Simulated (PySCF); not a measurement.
**BSiH5O3: geometry relaxation**

BSiH5O3, computed with PBE0-D3(BJ)/def2-SVP geometry optimisation, gas phase (PySCF 2.14.0).

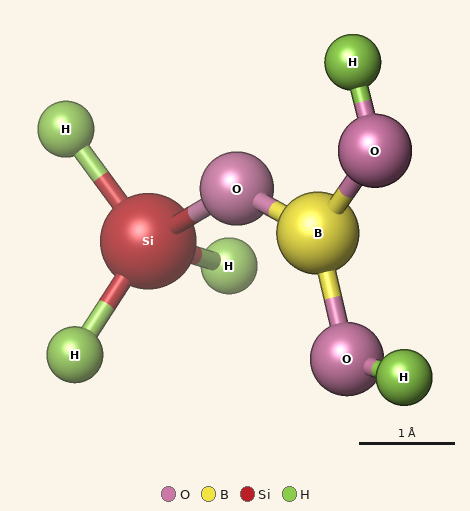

**Figure 1.** The structure as given in the input (ball-and-stick view, seen at a tilt). Bond lengths as drawn: B–O 1.33 to 1.37 Å, H–O 0.92 to 0.96 Å, H–Si 1.44 to 1.48 Å and O–Si 1.65 Å.

### Input
```
{"job": {"xc": "PBE0", "basis": "def2-SVP", "d3": "d3bj", "grid": 1, "shake": 0.01, "kind": "geom"}, "charge": 0, "multiplicity": 1}
O      0.408670    -1.784320     0.360380
B      0.881790    -0.508630     0.229820
O      2.209040    -0.313130     0.362480
O      0.103040     0.535550    -0.022770
Si    -1.490680     0.865720    -0.322210
H      1.050950    -2.415340     0.539680
H      2.524580     0.594370     0.273430
H     -1.464350     2.328580    -0.131950
H     -2.372890     0.199160     0.655210
H     -1.799710     0.477110    -1.677490
```

The first line tells a small driver script what to run in PySCF; the rest is the geometry in Å.

Machine: 1 CPU thread, shared host.

Run as:
```bash
OMP_NUM_THREADS=1 python <driver script> task.json out
```

### Log
```
step   0  E = -542.53235047  max force = 0.044932
step   1  E = -542.54015034  max force = 0.013468
step   2  E = -542.54061554  max force = 0.004053
step   3  E = -542.54074023  max force = 0.003472
step   4  E = -542.54086484  max force = 0.003664
step   5  E = -542.54095549  max force = 0.002415
step   6  E = -542.54101112  max force = 0.000732
step   7  E = -542.54102014  max force = 0.000642
step   8  E = -542.54102424  max force = 0.001127
step   9  E = -542.54101763  max force = 0.000997
step  10  E = -542.54101340  max force = 0.000425
step  11  E = -542.54101745  max force = 0.000423
step  12  E = -542.54101762  max force = 0.000142
optimisation converged
```

### Trajectory as extended XYZ (Å, eV, eV/Å), 10 of the 13 frames kept, from step=0 to step=12
```
10
Properties=species:S:1:pos:R:3:forces:R:3 step=0 energy=-14763.05722
O     0.4087   -1.7843    0.3604   -2.3105   2.0177  -0.6213
B     0.8818   -0.5086    0.2298    0.7125  -1.1897   0.2433
O     2.2090   -0.3131    0.3625    1.2993  -0.0146   0.1873
O     0.1030    0.5355   -0.0228   -0.6772   0.6867  -0.1894
Si   -1.4907    0.8657   -0.3222    0.5275   0.3901   0.7329
H     1.0510   -2.4153    0.5397    1.9604  -1.6913   0.5111
H     2.5246    0.5944    0.2734   -0.3684  -0.2091  -0.0207
H    -1.4644    2.3286   -0.1320   -0.4990   0.3280  -0.0971
H    -2.3729    0.1992    0.6552   -0.2583  -0.1136   0.1378
H    -1.7997    0.4771   -1.6775   -0.3862  -0.2041  -0.8840
10
Properties=species:S:1:pos:R:3:forces:R:3 step=1 energy=-14763.26946
O     0.3633   -1.7334    0.3039    0.5241  -0.6925   0.1687
B     0.9417   -0.5092    0.2340   -0.1725   0.4304  -0.1090
O     2.2915   -0.3671    0.4012   -0.2790  -0.1965   0.0068
O     0.1572    0.5921   -0.0132    0.3007  -0.0766   0.0739
Si   -1.4593    0.8800   -0.2997    0.0044  -0.0791  -0.0941
H     1.0313   -2.4198    0.4922   -0.5120   0.4426  -0.1398
H     2.5413    0.5551    0.3268    0.0999   0.2049  -0.0147
H    -1.6713    2.3498   -0.1859    0.0265   0.0138   0.0310
H    -2.3194    0.1756    0.6932   -0.0080  -0.0207   0.0134
H    -1.8282    0.4562   -1.6859    0.0160  -0.0262   0.0638
10
Properties=species:S:1:pos:R:3:forces:R:3 step=3 energy=-14763.28551
O     0.3422   -1.7060    0.2602   -0.0354   0.1785  -0.0272
B     0.9373   -0.4807    0.2231   -0.0290  -0.0243  -0.0260
O     2.2798   -0.3521    0.4210    0.0577  -0.0481   0.0174
O     0.1805    0.6267   -0.0193    0.0147   0.1712   0.0082
Si   -1.4467    0.8613   -0.2945   -0.0775  -0.0442   0.0093
H     0.9732   -2.4037    0.4419    0.1326  -0.1619   0.0384
H     2.5569    0.5689    0.3645   -0.0527  -0.0743   0.0012
H    -1.6836    2.3300   -0.2118   -0.0038  -0.0052  -0.0070
H    -2.2710    0.1625    0.7345    0.0020   0.0102  -0.0009
H    -1.8205    0.3726   -1.6530   -0.0087  -0.0021  -0.0135
10
Properties=species:S:1:pos:R:3:forces:R:3 step=4 energy=-14763.28890
O     0.3426   -1.6905    0.2387   -0.1659   0.1884  -0.0469
B     0.9363   -0.4642    0.2177    0.0244  -0.1710  -0.0092
O     2.2783   -0.3591    0.4301    0.0529   0.0301   0.0069
O     0.1858    0.6479   -0.0211    0.0085   0.1330   0.0189
Si   -1.4485    0.8555   -0.2908   -0.0561  -0.0371   0.0062
H     0.9694   -2.3921    0.4183    0.1488  -0.1442   0.0399
H     2.5689    0.5572    0.3864   -0.0097  -0.0087   0.0014
H    -1.7025    2.3221   -0.2293   -0.0045  -0.0011  -0.0105
H    -2.2573    0.1641    0.7549    0.0057   0.0079   0.0039
H    -1.8250    0.3385   -1.6381   -0.0041   0.0026  -0.0105
10
Properties=species:S:1:pos:R:3:forces:R:3 step=5 energy=-14763.29137
O     0.3383   -1.6747    0.2123   -0.0770   0.0592  -0.0274
B     0.9390   -0.4518    0.2095    0.0235  -0.1242   0.0144
O     2.2796   -0.3574    0.4376    0.0152   0.0274  -0.0093
O     0.1929    0.6671   -0.0209    0.0002   0.0658   0.0195
Si   -1.4486    0.8465   -0.2842   -0.0133  -0.0225  -0.0066
H     0.9610   -2.3842    0.3904    0.0487  -0.0284   0.0106
H     2.5747    0.5576    0.4098    0.0039   0.0155   0.0005
H    -1.7210    2.3106   -0.2501   -0.0035   0.0008  -0.0079
H    -2.2401    0.1666    0.7814    0.0046   0.0041   0.0070
H    -1.8277    0.2991   -1.6192   -0.0021   0.0023  -0.0009
10
Properties=species:S:1:pos:R:3:forces:R:3 step=7 energy=-14763.29313
O     0.3351   -1.6523    0.1558    0.0303  -0.0330   0.0016
B     0.9439   -0.4345    0.1975    0.0036   0.0248   0.0003
O     2.2813   -0.3459    0.4466   -0.0073  -0.0058  -0.0092
O     0.2019    0.6947   -0.0105   -0.0241  -0.0281   0.0188
Si   -1.4482    0.8286   -0.2675    0.0230   0.0120  -0.0129
H     0.9535   -2.3705    0.3241   -0.0241   0.0271  -0.0080
H     2.5731    0.5709    0.4520    0.0021   0.0066  -0.0005
H    -1.7493    2.2874   -0.2955   -0.0011  -0.0005  -0.0002
H    -2.2130    0.1828    0.8380   -0.0002   0.0003   0.0047
H    -1.8304    0.2182   -1.5738   -0.0021  -0.0034   0.0055
10
Properties=species:S:1:pos:R:3:forces:R:3 step=8 energy=-14763.29324
O     0.3428   -1.6519    0.1338    0.0286  -0.0172   0.0049
B     0.9462   -0.4323    0.1933   -0.0089   0.0580  -0.0076
O     2.2825   -0.3385    0.4454   -0.0019  -0.0078  -0.0045
O     0.1991    0.6965   -0.0009   -0.0153  -0.0389   0.0125
Si   -1.4512    0.8241   -0.2590    0.0149   0.0140  -0.0067
H     0.9641   -2.3686    0.2950   -0.0139   0.0060  -0.0056
H     2.5675    0.5805    0.4647   -0.0009  -0.0059  -0.0012
H    -1.7550    2.2817   -0.3120    0.0012  -0.0016   0.0029
H    -2.2122    0.1970    0.8600   -0.0017  -0.0005   0.0012
H    -1.8357    0.1909   -1.5535   -0.0021  -0.0059   0.0041
10
Properties=species:S:1:pos:R:3:forces:R:3 step=9 energy=-14763.29306
O     0.3579   -1.6522    0.1031    0.0031   0.0098   0.0014
B     0.9498   -0.4283    0.1859   -0.0118   0.0513   0.0006
O     2.2851   -0.3267    0.4397    0.0044  -0.0032  -0.0027
O     0.1919    0.6968    0.0144    0.0008  -0.0278  -0.0017
Si   -1.4579    0.8176   -0.2449   -0.0028   0.0093   0.0019
H     0.9851   -2.3658    0.2514    0.0090  -0.0191  -0.0011
H     2.5608    0.5946    0.4791   -0.0015  -0.0118  -0.0026
H    -1.7631    2.2733   -0.3314    0.0018  -0.0015   0.0045
H    -2.2154    0.2173    0.8915   -0.0016  -0.0015  -0.0018
H    -1.8461    0.1529   -1.5221   -0.0014  -0.0054   0.0016
10
Properties=species:S:1:pos:R:3:forces:R:3 step=11 energy=-14763.29306
O     0.3633   -1.6536    0.1011   -0.0034   0.0083   0.0007
B     0.9506   -0.4276    0.1848   -0.0050   0.0218  -0.0001
O     2.2867   -0.3233    0.4341    0.0017   0.0009  -0.0019
O     0.1883    0.6947    0.0183    0.0057  -0.0097  -0.0019
Si   -1.4611    0.8166   -0.2410   -0.0058   0.0018   0.0027
H     0.9933   -2.3658    0.2446    0.0086  -0.0119  -0.0007
H     2.5610    0.5981    0.4748   -0.0006  -0.0061  -0.0025
H    -1.7649    2.2725   -0.3286    0.0007  -0.0010   0.0032
H    -2.2194    0.2178    0.8957   -0.0007  -0.0012  -0.0004
H    -1.8498    0.1499   -1.5171   -0.0012  -0.0028   0.0009
10
Properties=species:S:1:pos:R:3:forces:R:3 step=12 energy=-14763.29306
O     0.3666   -1.6532    0.1010   -0.0049   0.0026   0.0005
B     0.9514   -0.4257    0.1835    0.0030  -0.0073  -0.0006
O     2.2882   -0.3205    0.4282   -0.0001   0.0028  -0.0015
O     0.1862    0.6945    0.0198    0.0029   0.0049  -0.0009
Si   -1.4636    0.8150   -0.2374   -0.0038  -0.0023   0.0014
H     0.9984   -2.3647    0.2408    0.0040  -0.0006  -0.0010
H     2.5627    0.6008    0.4685    0.0006   0.0018  -0.0022
H    -1.7683    2.2706   -0.3229   -0.0011  -0.0005   0.0016
H    -2.2209    0.2142    0.8988    0.0006  -0.0013   0.0016
H    -1.8527    0.1484   -1.5136   -0.0012  -0.0001   0.0011
```

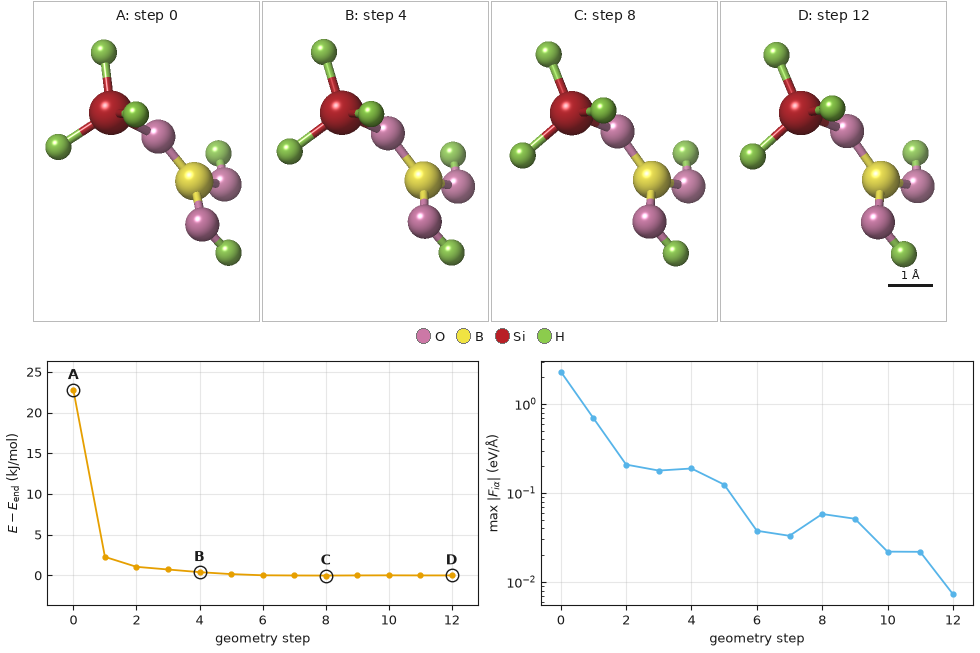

**Figure 2.** Frames of the relaxation (ball-and-stick view, seen at a tilt) above the curves, on which the letters mark them (steps are counted from 0).

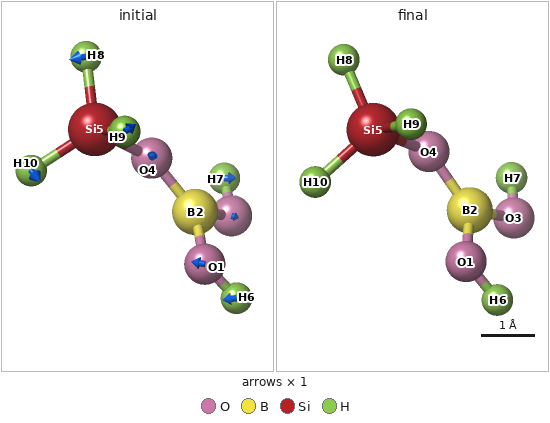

**Figure 3.** Before (left) and after (right) the relaxation, at one scale (ball-and-stick view, seen at a tilt). The blue arrows give the displacements, at true length. Over 12 geometry steps the energy falls by 22.8 kJ/mol. The largest force component goes from 2.3 to 0.0073 eV/Å. The largest move after the best rigid fit is that of H8, 0.35 Å. Largest moves by element: H 0.35 Å, O 0.27 Å, B 0.08 Å, Si 0.07 Å. Among the contacts that change: Si5–H10 1.443 → 1.491 Å, O1–H6 0.918 → 0.962 Å, B2–O4 1.327 → 1.366 Å, O4–Si5 1.655 → 1.674 Å. Among the angles that change: B2–O4–Si5 139.2° → 129.0°, O4–Si5–H8 99.0° → 106.3°, B2–O3–H7 116.7° → 111.2°. (Atoms are counted from 1 in the order of the input.)

### Key numbers

| quantity | value |
| --- | --- |
| outcome | converged |
| total energy | −542.541018 hartree |
| dipole moment | 0.71 D |
| point group | C1 |
| wall time | 30 s |
| peak memory | 0.41 GiB |

Hardware: one thread of Arm Neoverse V2. The machine was shared with other jobs.
